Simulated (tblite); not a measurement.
# Run report: C5H8F2O2Si, geometry relaxation (part 1 of 2)

System: C5H8F2O2Si.
Method: GFN2-xTB geometry optimisation, gas phase (tblite 0.8.0).

It belongs to a series of runs on one base structure; here: constitutional isomer.

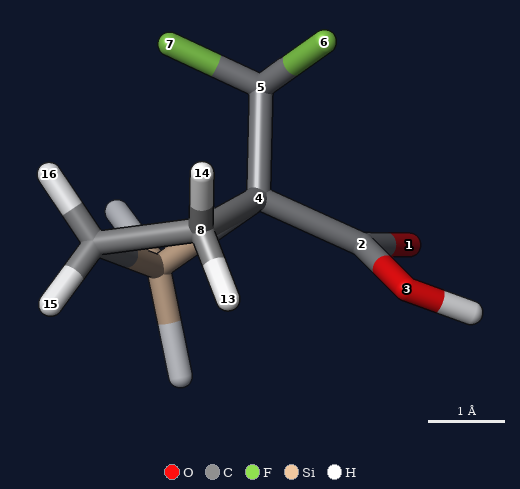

**Figure 1.** The input geometry (stick view, seen at a tilt; atoms are numbered from 1 in the order of the input). Bond lengths as drawn: C–C 1.50 to 1.59 Å, C–F 1.35 to 1.36 Å, C–H 1.08 to 1.10 Å, C–O 1.22 to 1.37 Å, C–Si 1.87 to 1.89 Å, H–O 0.97 Å and H–Si 1.49 Å.

### Summary

- outcome: converged
- total energy: −928.3540 eV
- hardware: 1 CPU thread, shared host
- wall time: 0.79 s
- peak memory: 0.17 GiB

### The input
```
{"job": {"kind": "relax", "xc": "GFN2-xTB", "basis": "xTB"}, "charge": 0, "multiplicity": 1}
O      2.489900     1.028500    -0.612100
C      1.759600     0.308900     0.057900
O      2.368000    -0.585900     0.904400
C      0.224600     0.291500     0.099100
C     -0.295400     1.638600     0.516500
F      0.086800     1.888100     1.786700
F     -1.652300     1.663700     0.517200
C     -0.500800    -0.957200     0.757600
C     -1.595100    -1.138400    -0.344300
Si    -0.453200    -0.299000    -1.568700
H      3.317700    -0.430800     0.780800
H      0.058200     2.456800    -0.121900
H      0.121600    -1.854900     0.868000
H     -0.914300    -0.774900     1.751300
H     -1.867000    -2.163400    -0.566200
H     -2.520300    -0.568400    -0.146200
H     -1.067300     0.766100    -2.404200
H      0.430600    -1.263100    -2.287200
```

The first line tells a small driver script what to run in tblite; the rest is the geometry in Å.

Launched with:
```bash
OMP_NUM_THREADS=1 python <driver script> task.json out
```

### The program's output
```
step      E/eV     max force
  0    -927.84273    2.107
  1    -928.00282    1.302
  2    -928.06664    1.122
  3    -928.10845    0.567
  4    -928.14883    0.714
  5    -928.17412    0.499
  6    -928.18993    0.300
  7    -928.20141    0.203
  8    -928.20794    0.250
  9    -928.21304    0.205
 10    -928.21905    0.207
 11    -928.22642    0.258
 12    -928.23329    0.225
 13    -928.23799    0.181
 14    -928.24085    0.122
 15    -928.24336    0.153
 16    -928.24631    0.158
 17    -928.24949    0.177
 18    -928.25284    0.198
 19    -928.25646    0.188
 20    -928.26052    0.187
 21    -928.26499    0.185
 22    -928.26979    0.156
 23    -928.27522    0.243
 24    -928.28225    0.341
 25    -928.29105    0.395
 26    -928.29856    0.273
 27    -928.30265    0.121
 28    -928.30533    0.169
 29    -928.30748    0.187
 30    -928.30893    0.304
 31    -928.31065    0.083
 32    -928.31178    0.133
 33    -928.31318    0.183
 34    -928.31464    0.170
 35    -928.31681    0.125
 36    -928.31869    0.093
 37    -928.32035    0.086
 38    -928.32194    0.117
 39    -928.32384    0.114
 40    -928.32588    0.115
 41    -928.32767    0.087
 42    -928.32898    0.071
 43    -928.32998    0.076
 44    -928.33091    0.089
 45    -928.33185    0.074
 46    -928.33278    0.086
 47    -928.33379    0.085
 48    -928.33500    0.119
 49    -928.33659    0.140
 50    -928.33863    0.120
 51    -928.34044    0.111
 52    -928.34155    0.081
 53    -928.34255    0.091
 54    -928.34355    0.090
 55    -928.34489    0.113
 56    -928.34632    0.108
 57    -928.34768    0.107
 58    -928.34876    0.089
 59    -928.34973    0.086
 60    -928.35029    0.087
 61    -928.35087    0.054
 62    -928.35125    0.041
 63    -928.35161    0.052
 64    -928.35197    0.050
 65    -928.35234    0.056
 66    -928.35267    0.047
 67    -928.35295    0.053
 68    -928.35317    0.067
 69    -928.35333    0.039
 70    -928.35343    0.035
 71    -928.35349    0.017
 72    -928.35353    0.022
 73    -928.35357    0.022
 74    -928.35362    0.020
 75    -928.35367    0.018
 76    -928.35372    0.022
 77    -928.35376    0.022
 78    -928.35381    0.024
 79    -928.35385    0.013
 80    -928.35388    0.012
 81    -928.35391    0.021
 82    -928.35393    0.018
 83    -928.35395    0.013
 84    -928.35397    0.012
 85    -928.35398    0.009
```

### Trajectory as extended XYZ (Å, eV, eV/Å), 27 of the 86 frames kept, from step=0 to step=85
```
18
Properties=species:S:1:pos:R:3:forces:R:3 step=0 energy=-927.84273
O     2.4899    1.0285   -0.6121   -1.6570  -0.6360   0.5030
C     1.7596    0.3089    0.0579    0.6550   0.1550   0.7780
O     2.3680   -0.5859    0.9044   -0.7880   0.6600  -0.8600
C     0.2246    0.2915    0.0991    1.7390  -1.1900  -0.0060
C    -0.2954    1.6386    0.5165    0.0500  -0.4620   0.0880
F     0.0868    1.8881    1.7867   -0.0690   0.3150   0.3540
F    -1.6523    1.6637    0.5172    0.0540   0.1190  -0.0030
C    -0.5008   -0.9572    0.7576   -0.3640   0.5880   0.0310
C    -1.5951   -1.1384   -0.3443   -0.0910  -0.1650   0.4240
Si   -0.4532   -0.2990   -1.5687   -0.3310   0.2610  -1.8190
H     3.3177   -0.4308    0.7808    0.0560  -0.2300   0.1790
H     0.0582    2.4568   -0.1219    0.0760   0.0630  -0.0190
H     0.1216   -1.8549    0.8680    0.0940   0.5080  -0.3540
H    -0.9143   -0.7749    1.7513    0.0340   0.2990  -0.0690
H    -1.8670   -2.1634   -0.5662   -0.0900  -0.1400   0.2500
H    -2.5203   -0.5684   -0.1462    0.5170  -0.3410   0.1050
H    -1.0673    0.7661   -2.4042    0.3500  -0.3030   0.1460
H     0.4306   -1.2631   -2.2872   -0.2370   0.4990   0.2730
18
Properties=species:S:1:pos:R:3:forces:R:3 step=3 energy=-928.10845
O     2.4276    1.0273   -0.6104   -0.3580   0.3610  -0.1220
C     1.7614    0.3083    0.0958   -0.2040  -0.1130  -0.0310
O     2.3554   -0.5767    0.8865    0.0360  -0.3120   0.3120
C     0.2712    0.2467    0.0936   -0.5450   0.1510  -0.0470
C    -0.2818    1.6125    0.5167    0.1640  -0.1080  -0.0060
F     0.0812    1.9015    1.7990   -0.0590  -0.0410  -0.1030
F    -1.6433    1.6649    0.5158    0.2740  -0.1600  -0.0700
C    -0.5066   -0.9373    0.7552    0.0630   0.0430   0.0060
C    -1.5852   -1.1424   -0.3371    0.1240  -0.0830  -0.1750
Si   -0.4701   -0.2943   -1.6253   -0.1000  -0.0700   0.2930
H     3.3116   -0.4461    0.7919    0.1170  -0.1690   0.1100
H     0.0617    2.4521   -0.1184    0.0990  -0.2600   0.0980
H     0.1233   -1.8245    0.8487    0.0950   0.1770  -0.1450
H    -0.9134   -0.7537    1.7502    0.0440   0.3200  -0.0810
H    -1.8704   -2.1712   -0.5492    0.0520  -0.0270   0.2740
H    -2.4994   -0.5829   -0.1379    0.1220  -0.0710   0.1220
H    -1.0544    0.7625   -2.4075   -0.0100   0.2820  -0.3060
H     0.4224   -1.2405   -2.2792    0.0850   0.0810  -0.1290
18
Properties=species:S:1:pos:R:3:forces:R:3 step=7 energy=-928.20141
O     2.3405    1.0617   -0.6040    0.0860  -0.0530   0.1440
C     1.7326    0.2896    0.1033    0.0540   0.1260  -0.1150
O     2.3519   -0.5912    0.8968   -0.0930   0.0280  -0.1270
C     0.2473    0.2399    0.0874    0.0410  -0.0880  -0.0080
C    -0.2633    1.5948    0.5186   -0.0670   0.0450  -0.0070
F     0.0779    1.8961    1.7995    0.0570  -0.1030   0.0700
F    -1.6168    1.6409    0.5014   -0.1700   0.0220  -0.0530
C    -0.5085   -0.9244    0.7510    0.0400  -0.0500   0.0130
C    -1.5742   -1.1589   -0.3401   -0.0550  -0.0290   0.0680
Si   -0.4922   -0.2849   -1.6337    0.0030   0.0480  -0.0640
H     3.3150   -0.4827    0.8175   -0.1000  -0.0150   0.0190
H     0.0918    2.4173   -0.1125    0.1760   0.0480  -0.0900
H     0.1467   -1.7884    0.8248    0.0670  -0.0120   0.1300
H    -0.9072   -0.6947    1.7378    0.0030   0.0210  -0.0150
H    -1.8632   -2.1913   -0.4988    0.0370  -0.1320   0.0720
H    -2.4758   -0.5988   -0.1163   -0.1310   0.0140   0.0270
H    -1.0414    0.7922   -2.4484    0.0800  -0.0270  -0.0140
H     0.4301   -1.2108   -2.2960   -0.0280   0.1560  -0.0520
18
Properties=species:S:1:pos:R:3:forces:R:3 step=10 energy=-928.21905
O     2.3428    1.0728   -0.5908    0.1040   0.0990  -0.0420
C     1.7264    0.2926    0.0948    0.0390   0.0760   0.0560
O     2.3380   -0.5933    0.8839   -0.0550  -0.1490   0.0030
C     0.2425    0.2378    0.0835   -0.0090   0.0480  -0.0830
C    -0.2683    1.5976    0.5169    0.0700  -0.0950  -0.0670
F     0.0825    1.8786    1.8033   -0.1000  -0.0380  -0.0910
F    -1.6268    1.6399    0.4908    0.1470   0.1450  -0.0170
C    -0.5055   -0.9281    0.7519    0.0220   0.0500   0.0100
C    -1.5806   -1.1674   -0.3324    0.0530  -0.0140  -0.0160
Si   -0.4989   -0.2781   -1.6353   -0.1170  -0.1100   0.0600
H     3.3031   -0.4924    0.8252   -0.0980   0.0210  -0.0210
H     0.1197    2.4116   -0.1192   -0.0690  -0.0590   0.1110
H     0.1614   -1.7850    0.8392   -0.0510   0.0330   0.0890
H    -0.9049   -0.6795    1.7331    0.0070  -0.0350   0.0330
H    -1.8556   -2.2103   -0.4775    0.0150   0.0520   0.0280
H    -2.4864   -0.6032   -0.1083    0.0260  -0.1310   0.0090
H    -1.0286    0.7974   -2.4610    0.0280   0.0110  -0.0080
H     0.4302   -1.1846   -2.3098   -0.0110   0.0980  -0.0540
18
Properties=species:S:1:pos:R:3:forces:R:3 step=13 energy=-928.23799
O     2.3566    1.0968   -0.5724    0.0120   0.0220   0.0970
C     1.7258    0.3078    0.0897   -0.0700  -0.1640  -0.0300
O     2.3102   -0.6137    0.8623    0.0030   0.0230  -0.0480
C     0.2407    0.2367    0.0666   -0.0010   0.0520  -0.0170
C    -0.2648    1.5884    0.5056    0.0310   0.0530   0.0100
F     0.0742    1.8502    1.7983   -0.0530  -0.0120   0.0040
F    -1.6206    1.6613    0.4726    0.0850   0.0730  -0.0780
C    -0.4984   -0.9238    0.7550   -0.0190   0.0610   0.0200
C    -1.5805   -1.1814   -0.3212    0.0520  -0.0280   0.0500
Si   -0.5249   -0.2833   -1.6359   -0.0100  -0.0010  -0.0110
H     3.2728   -0.5034    0.8328    0.0410  -0.0310  -0.0040
H     0.1471    2.3986   -0.1135   -0.0640   0.0560   0.0310
H     0.1721   -1.7741    0.8708   -0.0650   0.0090  -0.0070
H    -0.9008   -0.6638    1.7323    0.0070   0.0190   0.0320
H    -1.8434   -2.2293   -0.4460    0.0140   0.0260  -0.0430
H    -2.4956   -0.6299   -0.0958    0.0740  -0.1140   0.0250
H    -1.0074    0.8040   -2.4766   -0.0650   0.0080   0.0400
H     0.4283   -1.1349   -2.3363    0.0290  -0.0520  -0.0730
18
Properties=species:S:1:pos:R:3:forces:R:3 step=16 energy=-928.24631
O     2.3607    1.1062   -0.5523   -0.0530  -0.0520   0.0590
C     1.7214    0.3000    0.0830    0.0720   0.0900   0.0020
O     2.3022   -0.6245    0.8507    0.0400  -0.1020  -0.0060
C     0.2388    0.2400    0.0581   -0.0050  -0.0450   0.0340
C    -0.2585    1.5911    0.5019   -0.0220   0.0620  -0.0040
F     0.0639    1.8392    1.7989    0.0100   0.0060   0.0660
F    -1.6099    1.6798    0.4545   -0.1050   0.0030  -0.0750
C    -0.4970   -0.9150    0.7593    0.0030  -0.0320   0.0120
C    -1.5724   -1.1896   -0.3135   -0.0120  -0.0070  -0.0480
Si   -0.5341   -0.2874   -1.6388    0.0810   0.0030  -0.0460
H     3.2657   -0.5110    0.8342    0.0040  -0.0230  -0.0180
H     0.1500    2.4046   -0.1076    0.0900   0.1270  -0.0280
H     0.1670   -1.7678    0.8816    0.0240   0.0030   0.0010
H    -0.8987   -0.6548    1.7370   -0.0050   0.0640   0.0070
H    -1.8362   -2.2345   -0.4408    0.0620  -0.0880  -0.0270
H    -2.4912   -0.6541   -0.0870   -0.0560   0.0240   0.0330
H    -1.0099    0.8070   -2.4758   -0.0860  -0.0120   0.0530
H     0.4294   -1.1229   -2.3549   -0.0420  -0.0210  -0.0150
18
Properties=species:S:1:pos:R:3:forces:R:3 step=20 energy=-928.26052
O     2.3686    1.1224   -0.5051    0.0660   0.0690  -0.0390
C     1.7205    0.2944    0.0868   -0.0600  -0.0500   0.1400
O     2.2937   -0.6692    0.8186   -0.0080   0.0250  -0.0550
C     0.2365    0.2460    0.0519    0.0320   0.0660   0.0230
C    -0.2541    1.6120    0.4911    0.0000  -0.0630  -0.0300
F     0.0404    1.8193    1.8059   -0.1020   0.0780  -0.1190
F    -1.6070    1.7179    0.3988    0.1010  -0.0150   0.0040
C    -0.4968   -0.9048    0.7678   -0.0100   0.0290  -0.0480
C    -1.5643   -1.2084   -0.3093   -0.0130   0.0130   0.0140
Si   -0.5355   -0.2935   -1.6462   -0.0570   0.0170   0.1140
H     3.2541   -0.5349    0.8310    0.0240  -0.0650  -0.0330
H     0.1803    2.4412   -0.0940    0.0260  -0.1390   0.1220
H     0.1672   -1.7554    0.9068    0.0510   0.0530   0.0130
H    -0.8960   -0.6205    1.7430   -0.0290  -0.0080  -0.0990
H    -1.8001   -2.2647   -0.4371    0.0850   0.0590   0.0090
H    -2.4961   -0.6978   -0.0654    0.0100  -0.0100  -0.1010
H    -1.0408    0.8089   -2.4583   -0.0710  -0.0370   0.0550
H     0.4207   -1.1065   -2.3979   -0.0470  -0.0220   0.0280
18
Properties=species:S:1:pos:R:3:forces:R:3 step=23 energy=-928.27522
O     2.3756    1.1385   -0.4614    0.0300  -0.0220   0.1590
C     1.7220    0.2955    0.1091    0.0430  -0.0230  -0.2380
O     2.2903   -0.7126    0.7837   -0.0080   0.1300   0.0250
C     0.2409    0.2553    0.0534    0.0000  -0.0350  -0.0350
C    -0.2502    1.6220    0.4771    0.0160  -0.0030   0.0810
F     0.0006    1.8203    1.7990   -0.0650   0.0500   0.1210
F    -1.5948    1.7476    0.3449   -0.0170  -0.0400  -0.0580
C    -0.4969   -0.8922    0.7679    0.0420   0.0410   0.0360
C    -1.5572   -1.2215   -0.3081    0.0840   0.0200   0.0700
Si   -0.5402   -0.2962   -1.6393   -0.0240   0.0490  -0.0320
H     3.2490   -0.5703    0.8191    0.0230  -0.0880  -0.0620
H     0.2177    2.4575   -0.0634    0.0490  -0.1040  -0.0920
H     0.1771   -1.7321    0.9287   -0.0040   0.0540   0.0050
H    -0.9012   -0.5875    1.7319   -0.0850  -0.0420   0.0000
H    -1.7489   -2.2856   -0.4355    0.0050   0.0570   0.0160
H    -2.5020   -0.7358   -0.0642    0.0100  -0.0460  -0.1170
H    -1.0895    0.8020   -2.4270   -0.0450  -0.0180   0.0370
H     0.3991   -1.0988   -2.4275   -0.0550   0.0190   0.0870
18
Properties=species:S:1:pos:R:3:forces:R:3 step=26 energy=-928.29856
O     2.4067    1.1783   -0.3465   -0.0370  -0.0950   0.0660
C     1.7287    0.2886    0.1160    0.1700   0.1910  -0.0960
O     2.2758   -0.7783    0.7128    0.0050  -0.0090   0.0310
C     0.2491    0.2732    0.0458    0.0050  -0.0170   0.0460
C    -0.2378    1.6418    0.4630    0.0020   0.0730   0.0730
F    -0.0971    1.8239    1.8040   -0.0480  -0.0480   0.0770
F    -1.5648    1.8057    0.2207    0.0230  -0.0440  -0.0540
C    -0.4898   -0.8578    0.7773   -0.0390  -0.0440   0.0730
C    -1.5270   -1.2479   -0.2928    0.0130  -0.0230  -0.1080
Si   -0.5613   -0.2944   -1.6297    0.0220   0.0560  -0.1090
H     3.2366   -0.6603    0.7831   -0.0210  -0.0280  -0.1000
H     0.3036    2.4657   -0.0179    0.0240  -0.0050  -0.1670
H     0.1964   -1.6748    0.9818   -0.0140  -0.0400   0.0450
H    -0.9277   -0.5271    1.7133   -0.0630   0.0030   0.1410
H    -1.6434   -2.3191   -0.4231   -0.0370  -0.0710   0.0360
H    -2.5102   -0.8298   -0.0815    0.0400  -0.0110   0.0020
H    -1.1932    0.7890   -2.3619   -0.0490   0.0840  -0.0550
H     0.3466   -1.0703   -2.4758    0.0070   0.0270   0.0970
18
Properties=species:S:1:pos:R:3:forces:R:3 step=29 energy=-928.30748
O     2.4238    1.1908   -0.3090    0.0260   0.0390  -0.0690
C     1.7368    0.2933    0.1144   -0.0710  -0.0630   0.1610
O     2.2698   -0.7948    0.6911    0.0000   0.0170  -0.0490
C     0.2525    0.2794    0.0476    0.0110   0.0130   0.0450
C    -0.2324    1.6517    0.4639    0.0100  -0.0390  -0.0540
F    -0.1337    1.8209    1.8110   -0.0190   0.0210  -0.0810
F    -1.5515    1.8204    0.1774    0.0340   0.0090   0.0020
C    -0.4912   -0.8499    0.7869   -0.0190  -0.0010  -0.0030
C    -1.5146   -1.2589   -0.2948    0.0100  -0.0320   0.0160
Si   -0.5685   -0.2855   -1.6324   -0.0070   0.0670   0.0620
H     3.2314   -0.6924    0.7600    0.0220  -0.0200  -0.0790
H     0.3311    2.4636   -0.0193   -0.0390  -0.0140   0.0180
H     0.1995   -1.6609    1.0055   -0.0550  -0.0120   0.0480
H    -0.9426   -0.5113    1.7193    0.0050  -0.0330  -0.0220
H    -1.6147   -2.3347   -0.4149   -0.0030  -0.0130   0.0020
H    -2.5077   -0.8613   -0.0890    0.0430   0.0060   0.0110
H    -1.2295    0.7939   -2.3482   -0.0110   0.0490  -0.0420
H     0.3330   -1.0580   -2.4810    0.0640   0.0080   0.0330
18
Properties=species:S:1:pos:R:3:forces:R:3 step=33 energy=-928.31318
O     2.4244    1.1912   -0.3100   -0.1140  -0.1200   0.0790
C     1.7380    0.2956    0.1283    0.0750   0.0540  -0.1050
O     2.2745   -0.7972    0.6883    0.0300   0.0100  -0.0050
C     0.2552    0.2792    0.0587   -0.0100  -0.0130   0.0070
C    -0.2323    1.6497    0.4607   -0.0410   0.0440   0.0210
F    -0.1447    1.8310    1.8059    0.0040   0.0240  -0.0120
F    -1.5497    1.8176    0.1679   -0.0100   0.0020  -0.0300
C    -0.4938   -0.8510    0.7900    0.0050  -0.0260   0.0230
C    -1.5094   -1.2612   -0.2967   -0.0030   0.0200  -0.0120
Si   -0.5667   -0.2706   -1.6262    0.0090  -0.0370  -0.0260
H     3.2390   -0.7031    0.7337   -0.0030  -0.0160  -0.0630
H     0.3312    2.4595   -0.0239   -0.0090   0.0030  -0.0030
H     0.1914   -1.6632    1.0162    0.0000  -0.0300   0.0320
H    -0.9510   -0.5172    1.7195   -0.0230   0.0120   0.0170
H    -1.6109   -2.3375   -0.4173    0.0110   0.0260  -0.0130
H    -2.5010   -0.8606   -0.0946   -0.0030  -0.0090   0.0280
H    -1.2421    0.8016   -2.3488    0.0580  -0.0180   0.0180
H     0.3391   -1.0576   -2.4635    0.0250   0.0730   0.0450
18
Properties=species:S:1:pos:R:3:forces:R:3 step=36 energy=-928.31869
O     2.4200    1.1949   -0.2842    0.0180  -0.0080  -0.0010
C     1.7371    0.2901    0.1353   -0.0110   0.0120  -0.0480
O     2.2770   -0.8155    0.6670   -0.0030  -0.0140  -0.0470
C     0.2550    0.2798    0.0683   -0.0210  -0.0160   0.0400
C    -0.2366    1.6553    0.4530    0.0320  -0.0010   0.0250
F    -0.1725    1.8436    1.7966   -0.0560   0.0340   0.0410
F    -1.5461    1.8315    0.1248    0.0350  -0.0180   0.0300
C    -0.4932   -0.8495    0.8010   -0.0630  -0.0300   0.0290
C    -1.4976   -1.2686   -0.2905   -0.0420   0.0160  -0.0700
Si   -0.5711   -0.2585   -1.6172    0.0280  -0.0750  -0.0100
H     3.2439   -0.7353    0.6813   -0.0170   0.0070  -0.0320
H     0.3449    2.4581   -0.0208   -0.0100   0.0080  -0.0370
H     0.1816   -1.6632    1.0533    0.0520   0.0170  -0.0250
H    -0.9675   -0.5108    1.7187   -0.0310   0.0610   0.0630
H    -1.5862   -2.3446   -0.4170    0.0200   0.0000  -0.0220
H    -2.4950   -0.8832   -0.0917   -0.0380   0.0020   0.0440
H    -1.2537    0.8087   -2.3409    0.0610  -0.0290   0.0310
H     0.3514   -1.0266   -2.4488    0.0470   0.0320  -0.0100
18
Properties=species:S:1:pos:R:3:forces:R:3 step=39 energy=-928.32384
O     2.4171    1.1967   -0.2637    0.0490   0.0550  -0.0730
C     1.7328    0.2844    0.1335   -0.0450  -0.0510   0.0910
O     2.2756   -0.8338    0.6393   -0.0350  -0.0240  -0.0870
C     0.2509    0.2779    0.0787    0.0100   0.0320   0.0150
C    -0.2368    1.6602    0.4498    0.0100  -0.0200   0.0210
F    -0.1998    1.8558    1.7937   -0.0350   0.0310   0.0030
F    -1.5392    1.8432    0.0954    0.0110  -0.0270   0.0470
C    -0.5003   -0.8509    0.8144   -0.0080   0.0670  -0.0030
C    -1.4956   -1.2741   -0.2888   -0.0140  -0.0330   0.1010
Si   -0.5710   -0.2615   -1.6108    0.0390   0.0280   0.0600
H     3.2426   -0.7576    0.6371   -0.0110   0.0110  -0.0160
H     0.3533    2.4598   -0.0218    0.0030  -0.0450   0.0060
H     0.1791   -1.6599    1.0804   -0.0300   0.0800  -0.0460
H    -0.9822   -0.4963    1.7258   -0.0010  -0.0180  -0.0290
H    -1.5651   -2.3508   -0.4197   -0.0150  -0.0140  -0.0190
H    -2.4969   -0.9035   -0.0787   -0.0230  -0.0120  -0.0310
H    -1.2461    0.8096   -2.3317    0.0220  -0.0090   0.0090
H     0.3729   -0.9927   -2.4446    0.0740  -0.0510  -0.0480
```

Hardware: one thread of Arm Neoverse V1. The machine was shared with other jobs.
